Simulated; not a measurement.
**OsCl3: density, localisation and related maps**

```
CELL_PARAMETERS angstrom
4.88240 0.00000 0.00000
0.00000 4.88240 0.00000
0.00000 0.00000 4.88240
ATOMIC_POSITIONS crystal
Os 0.00000 0.00000 0.00000
Cl 0.50000 0.00000 0.00000
Cl 0.00000 0.00000 0.50000
Cl 0.00000 0.50000 0.00000
```

Space group Pm-3m; started from the ReO3 prototype, which need not be the ambient phase; changed on purpose from its base cell (volume × 1.040); Hubbard U of 2 eV on Os d only; the program warned that the occupations lower the symmetry; spin-polarised.

Theory: DFT PBE+U, scalar-relativistic, plane waves, PAW.

Core electrons are frozen (PAW), and the valence fields are smoothed inside the atomic spheres.

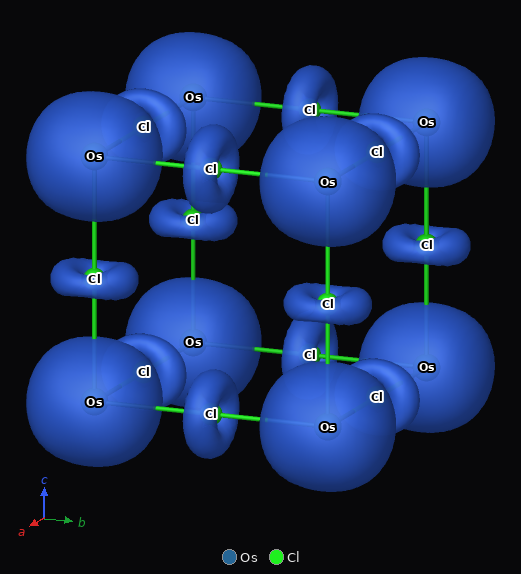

Figure 1. Isosurfaces of the spin density at +0.05 (blue) and −0.05 e/Å³ (red), seen slightly off an axis. Sticks mark near contacts.

Which atoms carry the moments, and with what signs?

The largest spin moments sit on Os: +1.9 μB in one cell of 4 atoms, with smaller moments on other sites: Cl (up to +0.15 μB): parallel main moments, as the calculation's own cell holds one site of this kind. The cell of the calculation (4 atoms) carries 2.8 μB of net spin moment. Only one sign reaches the isovalue.

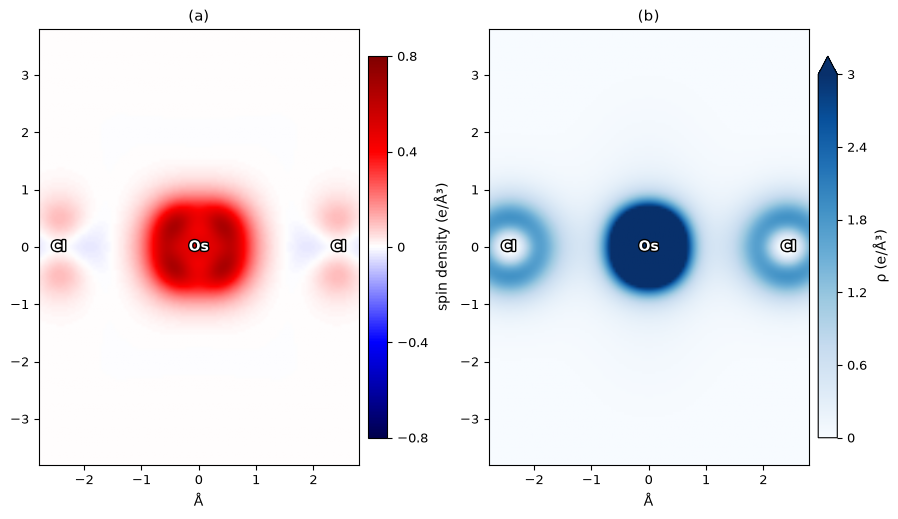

Figure 2. (a) spin density (up minus down); (b) valence pseudo-density on the (101) plane of the conventional cell.

Describe what can be read from this map.

The section cuts through Os and Cl sites.
Os–Cl (2.44 Å): ρ at the midpoint is about 0.52 e/Å³.
The density dies away to nearly zero in the voids.

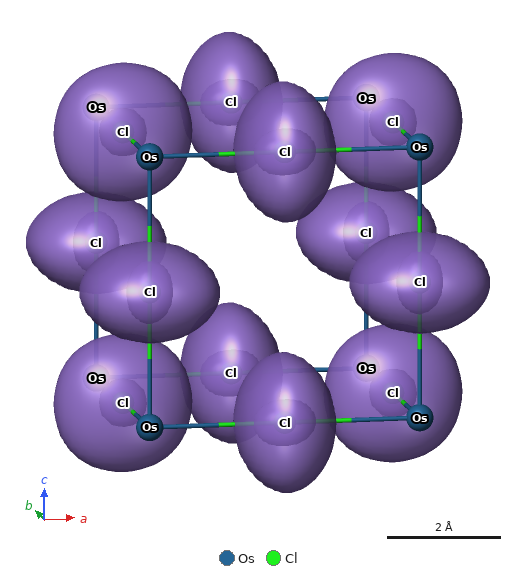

Figure 3. Isosurface of the electron localisation function at 0.75 (purple), seen slightly off an axis. Only the valence region is drawn (cores and ρ < 0.01 e/Å³ removed). Sticks mark near contacts.

What do the ELF domains correspond to?

The ELF exceeds this value in three regions wrapped around Cl (the valence shell of each), counted in one cell of 4 atoms. Any copies at cell faces, edges or corners count once. Along the contacts the grid gives the following. Os–Cl (2.44 Å): the ELF peaks at about 0.80 in the valence shell of Cl, 0.8 Å from its nucleus, and is about 0.30 at the midpoint.

Metal or insulator at this level of theory?

It has no gap at the Fermi level in this calculation; for some compounds with open d or f shells that is a failure of the functional, or of the magnetic order tried, and not a property.

Run time: the PBE+U single point behind this (4 atoms in its input) took 16 s of wall time on 2 threads of Arm Neoverse V2, with a peak memory of 0.59 GiB. Launch command: `dft run input.yaml --threads 2 --pin off --max-ram 2662MiB --backend cpu --events-out ev --progress --plain --runs-dir out`. The host was shared, so the time is rough. The program was a development build.
